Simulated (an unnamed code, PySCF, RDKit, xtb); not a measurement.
# AlSi2H3Cl2: a search for the lowest isomer, part 3 of 3

Given the formula AlSi2H3Cl2 and nothing else, which arrangement of the atoms is the most stable in the gas at 298.15 K, and what are its properties?

xtb, the unnamed code and PySCF; isolated molecules. The steps go on from the part before.

## (14) Density, orbitals and dipole (PBE0/def2-TZVPD)

input.yaml reads:

```yaml
crystal:
  periodic: [false, false, false]
  atoms:
    - {symbol: Al, position_ang: [1.775232, -0.800664, -0.497145]}
    - {symbol: Cl, position_ang: [1.652299, -1.178861, 1.568924]}
    - {symbol: Cl, position_ang: [3.111670, -1.966099, -1.636062]}
    - {symbol: Si, position_ang: [0.570464, 0.897543, -1.624926]}
    - {symbol: Si, position_ang: [0.404884, 0.420178, -3.732291]}
    - {symbol: H, position_ang: [-0.589680, 1.606130, -1.017146]}
    - {symbol: H, position_ang: [-0.477526, 1.117547, -4.706582]}
    - {symbol: H, position_ang: [1.466222, -0.380024, -4.395046]}
basis:
  gaussian:
    orbitals: def2-TZVPD
hamiltonian:
  xc: {name: PBE0}
output: {forces: true, orbitals: {seedname: orbitals}}
```

Run with:

```bash
dft run input.yaml --threads 2 --pin off --max-ram 4350MiB --events-out events.jsonl --progress --plain --runs-dir runs
```

Log, cut to the lines that bear on the results:

```text
Warning: RAYON_NUM_THREADS=2 ignored (pool sized by the plan → 2); use --threads N
Functional definition: PBE0
  name "PBE0"
[...]
1655 factors; their error is unknown
[...]
mean field -47432.51472784 eV, -1743.1127653348 hartree, gradient 3.0e-5 eV, S^2 0.000000; 0 other end points of the search recorded, 0 dependent functions left out
[...]
reference -47432.51477942 eV, -1743.1127672305 hartree; 39, 39 occupied and 209, 209 virtual orbitals, 1655 factors
[...]
Atom 3 at     0.570464     0.897543    -1.624926 Å, force    -0.098324     0.029238    -0.124067 eV/Å
Atom 4 at     0.404884     0.420178    -3.732291 Å, force     0.046821     0.045477     0.077917 eV/Å
Atom 5 at    -0.589680     1.606130    -1.017146 Å, force     0.057051    -0.026922    -0.032864 eV/Å
Atom 6 at    -0.477526     1.117547    -4.706582 Å, force     0.035767    -0.048307     0.055990 eV/Å
Atom 7 at     1.466222    -0.380024    -4.395046 Å, force    -0.069694     0.042044     0.030015 eV/Å
Dipole moment:    -0.260841     0.272181    -0.349800 e Å
```

It took 13 s on 2 threads of Intel Xeon Platinum 8259CL at 2.50GHz (Skylake/Cascade Lake), shared host; peak memory 0.93 GiB.

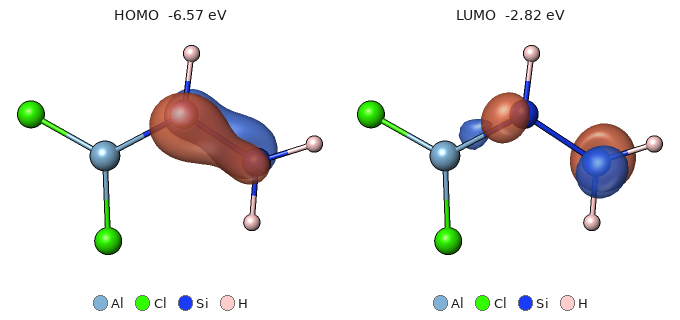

Frontier orbitals of this run, surfaces at ±0.2 Å^-3/2.

## (15) Frequencies after a tight-binding relaxation (GFN2-xTB)

start.xyz reads:

```xyz
8
c276b
Al     1.775232    -0.800664    -0.497145
Cl     1.652299    -1.178861     1.568924
Cl     3.111670    -1.966099    -1.636062
Si     0.570464     0.897543    -1.624926
Si     0.404884     0.420178    -3.732291
H     -0.589680     1.606130    -1.017146
H     -0.477526     1.117547    -4.706582
H      1.466222    -0.380024    -4.395046
```

Run with:

```bash
xtb start.xyz --gfn 2 --ohess tight
```

Log, cut to the lines that bear on the results:

```text
[...]
         ::                     SUMMARY                     ::
         :::::::::::::::::::::::::::::::::::::::::::::::::::::
         :: total energy             -15.251857133273 Eh    ::
         :: gradient norm              0.000254092538 Eh/a0 ::
         :: HOMO-LUMO gap              1.789461756809 eV    ::
         ::.................................................::
         :: SCC energy               -15.309916555182 Eh    ::
         :: -> isotropic ES            0.039976822938 Eh    ::
         :: -> anisotropic ES         -0.006464363839 Eh    ::
         :: -> anisotropic XC         -0.009345336588 Eh    ::
         :: -> dispersion             -0.008288587430 Eh    ::
         :: repulsion energy           0.058059421909 Eh    ::
         :: add. restraining           0.000000000000 Eh    ::
         :: total charge              -0.000000000000 e     ::
         :::::::::::::::::::::::::::::::::::::::::::::::::::::
[...]
          | TOTAL ENERGY              -15.251857133329 Eh   |
          | TOTAL ENTHALPY            -15.215897469445 Eh   |
          | TOTAL FREE ENERGY         -15.261329903710 Eh   |
          | GRADIENT NORM               0.000254015845 Eh/α |
[...]
```

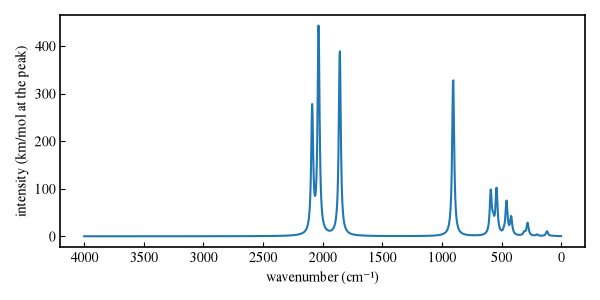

Harmonic infrared spectrum, unscaled, lines broadened by 10 cm⁻¹.

## (16) Electronic excitations (TD-PBE0/def2-SVPD)

An in-house driver calls PySCF's response routines at TD-PBE0/def2-SVPD; it has no typed input.

Log:

```text
coarse grid: 9984 points
cycle   1  E = -1742.3028121279  dE =  1.605e-01  |g| = 3.149e-01  |ddm| = 3.331e+00
cycle   2  E = -1742.2973234055  dE =  5.489e-03  |g| = 3.563e-01  |ddm| = 1.126e+00
cycle   3  E = -1742.3356236049  dE = -3.830e-02  |g| = 3.407e-02  |ddm| = 5.684e-01
cycle   4  E = -1742.3358409534  dE = -2.173e-04  |g| = 2.194e-02  |ddm| = 8.714e-02
cycle   5  E = -1742.3360391804  dE = -1.982e-04  |g| = 7.875e-03  |ddm| = 4.987e-02
cycle   6  E = -1742.3360704091  dE = -3.123e-05  |g| = 1.212e-03  |ddm| = 1.552e-02
cycle   7  E = -1742.3360710123  dE = -6.031e-07  |g| = 2.703e-04  |ddm| = 2.983e-03
final grid: 75352 points
cycle   8  E = -1742.5293177588  dE = -8.319e-06  |g| = 2.057e-03  |ddm| = 2.064e-02
cycle   9  E = -1742.5293179444  dE = -1.856e-07  |g| = 1.921e-03  |ddm| = 6.529e-03
cycle  10  E = -1742.5293189682  dE = -1.024e-06  |g| = 1.498e-04  |ddm| = 2.920e-03
cycle  11  E = -1742.5293189758  dE = -7.625e-09  |g| = 3.966e-05  |ddm| = 3.201e-04
cycle  12  E = -1742.5293189763  dE = -5.493e-10  |g| = 1.302e-05  |ddm| = 9.301e-05
converged SCF energy = -1742.5293189763

Static polarisability (au): isotropic 129.203, principal 93.210 119.253 175.144

Singlet excitations
state   eV       nm        f      main configurations
  1   3.4948    354.8   0.23605   H->L 0.95
  2   4.2856    289.3   0.00743   H->L+1 0.79, H->L+3 0.12
  3   4.4476    278.8   0.00126   H-1->L 0.85
  4   4.6305    267.8   0.00511   H->L+3 0.79, H->L+1 0.11
  5   4.9472    250.6   0.12236   H->L+2 0.79
  6   5.3579    231.4   0.01060   H->L+4 0.95
  7   5.4224    228.7   0.00061   H-2->L 0.81, H-4->L 0.16
  8   5.5962    221.6   0.00101   H-4->L 0.73, H-2->L 0.17

Triplet excitations (Tamm-Dancoff, eV): 1.5703 3.8069 3.9423
```

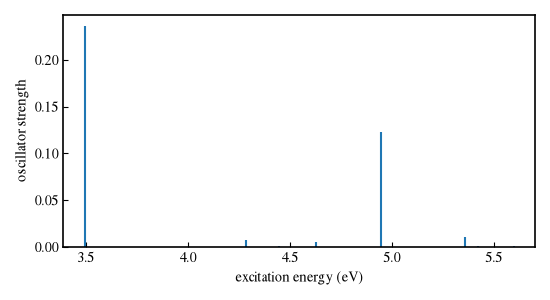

Vertical excitations as sticks.

The roots found:

| excited state | energy (eV) | strength |
| --- | --- | --- |
| 1 | 3.495 | 0.2361 |
| 2 | 4.286 | 0.0074 |
| 3 | 4.448 | 0.0013 |
| 4 | 4.630 | 0.0051 |
| 5 | 4.947 | 0.1224 |
| 6 | 5.358 | 0.0106 |
| 7 | 5.422 | 0.0006 |
| 8 | 5.596 | 0.0010 |

## (17) NMR shieldings (GIAO PBE0/pcSseg-1)

An in-house driver calls PySCF's response routines at GIAO PBE0/pcSseg-1; it has no typed input.

Log:

```text
coarse grid: 9984 points
cycle   1  E = -1742.9273190354  dE =  1.985e-01  |g| = 3.481e-01  |ddm| = 2.764e+00
cycle   2  E = -1742.9192637324  dE =  8.055e-03  |g| = 4.177e-01  |ddm| = 9.636e-01
cycle   3  E = -1742.9654623405  dE = -4.620e-02  |g| = 2.939e-02  |ddm| = 5.147e-01
cycle   4  E = -1742.9654848043  dE = -2.246e-05  |g| = 2.318e-02  |ddm| = 7.117e-02
cycle   5  E = -1742.9657026488  dE = -2.178e-04  |g| = 7.394e-03  |ddm| = 4.617e-02
cycle   6  E = -1742.9657269583  dE = -2.431e-05  |g| = 1.783e-03  |ddm| = 1.380e-02
cycle   7  E = -1742.9657281137  dE = -1.155e-06  |g| = 2.539e-04  |ddm| = 2.924e-03
final grid: 75352 points
cycle   8  E = -1742.9896031726  dE = -1.705e-05  |g| = 3.773e-03  |ddm| = 1.006e-02
cycle   9  E = -1742.9896036067  dE = -4.342e-07  |g| = 2.253e-03  |ddm| = 4.681e-03
cycle  10  E = -1742.9896043275  dE = -7.208e-07  |g| = 4.030e-04  |ddm| = 2.623e-03
cycle  11  E = -1742.9896043690  dE = -4.153e-08  |g| = 6.677e-05  |ddm| = 5.272e-04
cycle  12  E = -1742.9896043701  dE = -1.078e-09  |g| = 2.702e-05  |ddm| = 1.248e-04
cycle  13  E = -1742.9896043704  dE = -2.492e-10  |g| = 1.320e-05  |ddm| = 6.067e-05
converged SCF energy = -1742.9896043704

GIAO shielding tensors (ppm)
atom      isotropic    diamagn.    paramagn.     s11        s22        s33       span
  0 Al     363.180     794.753    -431.573    322.587    353.023    413.929     91.342
  1 Cl     847.051    1149.129    -302.078    697.776    841.550   1001.827    304.051
  2 Cl     860.922    1148.271    -287.349    703.561    859.410   1019.794    316.233
  3 Si     308.596     884.045    -575.449     62.915    385.744    477.129    414.214
  4 Si     161.415     881.368    -719.953   -233.460    294.832    422.872    656.333
  5 H       26.471      30.646      -4.176     23.492     24.495     31.425      7.932
  6 H       24.526      27.975      -3.449     20.146     23.331     30.101      9.955
  7 H       25.018      28.383      -3.366     22.715     23.201     29.137      6.422
```

Isotropic shieldings, averaged over atoms that the bond graph makes equivalent (absolute, not shifts):

| atoms | shielding (ppm) |
| --- | --- |
| Al1 | 363.2 |
| Cl2, Cl3 | 854.0 |
| Si4 | 308.6 |
| Si5 | 161.4 |
| H6 | 26.47 |
| H7, H8 | 24.77 |

## (18) The cation at the same geometry (PBE0/def2-TZVPD)

Changes to input.yaml since step 14:

```diff
@@ -12,6 +12,5 @@
 basis:
-  gaussian:
-    orbitals: def2-TZVPD
-hamiltonian:
-  xc: {name: PBE0}
-output: {forces: true, orbitals: {seedname: orbitals}}
+  gaussian: {orbitals: def2-TZVPD}
+total_charge: 1
+magnetization: {spin_polarized: true, initial_magnetization: 1}
+hamiltonian: {xc: {name: PBE0}}
```

Run with:

```bash
dft run input.yaml --threads 2 --pin off --max-ram 4350MiB --events-out events.jsonl --progress --plain --runs-dir runs
```

Log, cut to the lines that bear on the results:

```text
Warning: RAYON_NUM_THREADS=2 ignored (pool sized by the plan → 2); use --threads N
Functional definition: PBE0
  name "PBE0"
[...]
1655 factors; their error is unknown
[...]
mean field -47424.25589100 eV, -1742.8092586789 hartree, gradient 2.8e-5 eV, S^2 0.755672; 0 other end points of the search recorded, 0 dependent functions left out
reference -47424.25594257 eV, -1742.8092605741 hartree; 39, 38 occupied and 209, 210 virtual orbitals, 1655 factors
Total energy: -47424.25594257 eV, -1742.8092605741 hartree
```

Run time: 21 s. Hardware: 2 threads of Intel Xeon Platinum 8259CL at 2.50GHz (Skylake/Cascade Lake), shared host; peak memory 1.2 GiB.

Difference from the parent: 8.26 eV.

## (19) The anion at the same geometry (PBE0/def2-TZVPD)

input.yaml reads:

```yaml
crystal:
  periodic: [false, false, false]
  atoms:
    - symbol: Al
      position_ang: [1.775232, -0.800664, -0.497145]
    - symbol: Cl
      position_ang: [1.652299, -1.178861, 1.568924]
    - symbol: Cl
      position_ang: [3.111670, -1.966099, -1.636062]
    - symbol: Si
      position_ang: [0.570464, 0.897543, -1.624926]
    - symbol: Si
      position_ang: [0.404884, 0.420178, -3.732291]
    - symbol: H
      position_ang: [-0.589680, 1.606130, -1.017146]
    - symbol: H
      position_ang: [-0.477526, 1.117547, -4.706582]
    - symbol: H
      position_ang: [1.466222, -0.380024, -4.395046]
basis:
  gaussian:
    orbitals: def2-TZVPD
total_charge: -1
magnetization:
  spin_polarized: true
  initial_magnetization: 1
hamiltonian:
  xc: pbe0
scf:
  lower_state_search: "off"
```

Run with:

```bash
dft run input.yaml --threads 2 --pin off --max-ram 4350MiB --events-out events.jsonl --progress --plain --runs-dir runs
```

Log, cut to the lines that bear on the results:

```text
Warning: RAYON_NUM_THREADS=2 ignored (pool sized by the plan → 2); use --threads N
Functional definition: PBE0
  name "PBE0"
[...]
1655 factors; their error is unknown
[...]
mean field -47433.85321376 eV, -1743.1619537853 hartree, gradient 5.6e-6 eV, S^2 0.767036; 0 other end points of the search recorded, 0 dependent functions left out
reference -47433.85326662 eV, -1743.1619557278 hartree; 40, 39 occupied and 208, 209 virtual orbitals, 1655 factors
Total energy: -47433.85326662 eV, -1743.1619557278 hartree
Checks for a lower state left out: stability, starts, cluster_reference, orbital_swaps, neighbouring_geometries, increment
```

It took 15 s on 2 threads of Intel Xeon Platinum 8259CL at 2.50GHz (Skylake/Cascade Lake), shared host; peak memory 1 GiB.

Parent less the species with the added electron: 1.34 eV.

## (20) The triplet at the same geometry (PBE0/def2-TZVPD)

input.yaml reads:

```yaml
crystal:
  periodic: [false, false, false]
  atoms:
    - {symbol: Al, position_ang: [1.775232, -0.800664, -0.497145]}
    - {symbol: Cl, position_ang: [1.652299, -1.178861, 1.568924]}
    - {symbol: Cl, position_ang: [3.111670, -1.966099, -1.636062]}
    - {symbol: Si, position_ang: [0.570464, 0.897543, -1.624926]}
    - {symbol: Si, position_ang: [0.404884, 0.420178, -3.732291]}
    - {symbol: H, position_ang: [-0.589680, 1.606130, -1.017146]}
    - {symbol: H, position_ang: [-0.477526, 1.117547, -4.706582]}
    - {symbol: H, position_ang: [1.466222, -0.380024, -4.395046]}
basis:
  gaussian: {orbitals: def2-TZVPD}
total_charge: 0
magnetization: {spin_polarized: true, initial_magnetization: 2}
hamiltonian: {xc: {name: PBE0}}
```

Run with:

```bash
dft run input.yaml --threads 2 --pin off --max-ram 4350MiB --events-out events.jsonl --progress --plain --runs-dir runs
```

Log, cut to the lines that bear on the results:

```text
Warning: RAYON_NUM_THREADS=2 ignored (pool sized by the plan → 2); use --threads N
Functional definition: PBE0
  name "PBE0"
[...]
1655 factors; their error is unknown
[...]
mean field -47430.99861947 eV, -1743.0570493798 hartree, gradient 4.8e-5 eV, S^2 2.013164; 0 other end points of the search recorded, 0 dependent functions left out
reference -47430.99867298 eV, -1743.0570513464 hartree; 40, 38 occupied and 208, 210 virtual orbitals, 1655 factors
Total energy: -47430.99867298 eV, -1743.0570513464 hartree
```

It took 19 s on 2 threads of Intel Xeon Platinum 8259CL at 2.50GHz (Skylake/Cascade Lake), shared host; peak memory 1.2 GiB.

It lies 1.52 eV above the singlet.

## (21) Outcome

This closing draws on all 3 parts.

| quantity | value |
| --- | --- |
| lowest structure found | [SiH2]=[SiH][Al]([Cl])[Cl], singlet, C1 |
| next finalist | [SiH3][Si][Al]([Cl])[Cl], singlet, 9.8 kcal/mol higher in G |
| share at equilibrium, among the finalists | 100.0 % |
| funnel | 114 starts, 96 minima at GFN2-xTB, 19 screening runs, 4 rescued, 6 relaxed, 3 ranked |
| harmonic wavenumbers, lowest and highest (B3LYP-D3(BJ)/def2-SVP) | 23 and 2267 cm⁻¹ |
| rotational constants, same geometry | 0.0699, 0.0279, 0.02026 cm⁻¹ |
| dipole moment (PBE0/def2-TZVPD) | 2.47 D |
| HOMO energy (PBE0/def2-TZVPD) | -6.57 eV |
| LUMO energy (PBE0/def2-TZVPD) | -2.82 eV |
| HOMO–LUMO gap (PBE0/def2-TZVPD) | 3.76 eV |
| lowest excitation (TD-PBE0/def2-SVPD) | 3.49 eV (f = 0.236) |
| lowest triplet excitation, same level, Tamm-Dancoff | 1.57 eV |
| vertical ionisation energy | 8.26 eV |
| vertical electron affinity | 1.34 eV |
| vertical triplet less singlet | +1.52 eV |

In words: `[SiH2]=[SiH][Al]([Cl])[Cl]` comes out lowest. Among the finalists first place is clear (9.8 kcal/mol); structures outside the list aren't covered. B3LYP-D3(BJ)/def2-SVP and MP2/def2-SVP already put its bonding pattern lowest among the structures in one piece; HF/def2-SVP favours the triplet [SiH3][Si][Al]([Cl])[Cl]. 66 minima inside the window were never screened. Lowest found is not proven lowest: the search is finite, and each finalist counts with one conformer. Patterns outside the rules of the enumeration were met only by chance. The lowest isomer need not be the one that is made and kept in a bottle, which depends on barriers.
